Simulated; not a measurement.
# Infrared spectrum of CsH from first principles

CsH (space group P6₃/mmc, No. 194), with a = 5.092 Å and c = 6.077 Å. The modes were computed with LDA by linear response (a plane-wave cutoff of 420 eV and 6 × 6 × 4 k-points). Each line is drawn with a width of 10 cm⁻¹, chosen for the plot; the lines are those of transverse modes, and the longitudinal ones of polar modes lie higher.

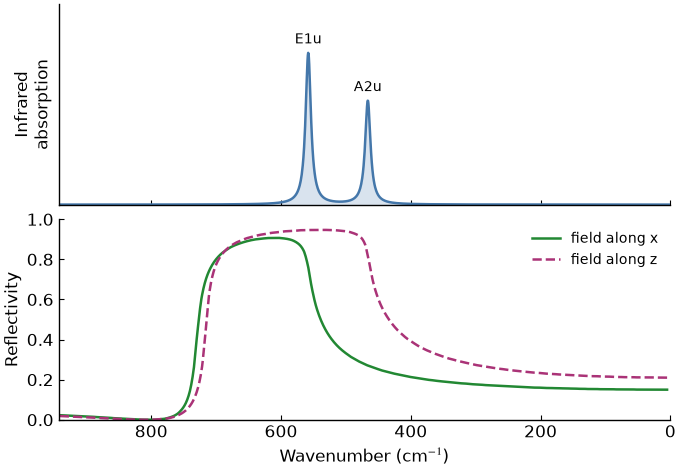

The primitive cell has four atoms, so there are 9 optical modes at the zone centre; they fall on six frequencies. The strongest infrared line is the E1u one at 558.0 cm⁻¹. With the field along x more than 80 % of the light is reflected from about 560 to 700 cm⁻¹: the reststrahlen band. The reflectivity treats each mode as an oscillator whose damping is assumed to be 2 % of its frequency.

| frequency (cm⁻¹) | modes | infrared (strongest = 100) |
| --- | --- | --- |
| 30.8 | 2 | 0 |
| 58.4 | 1 | 0 |
| 466.2 | 1 | 68 |
| 519.8 | 1 | 0 |
| 552.8 | 2 | 0 |
| 558.0 | 2 | 100 |

The structure was drawn up for calculations; no measured crystal of this kind stands behind it.

The run (DFPT phonons, LDA, CsH, 4 atoms, k-mesh 6×6×4, cutoff 420 eV) took 22 s on 4 threads of Arm Neoverse V2, shared host.
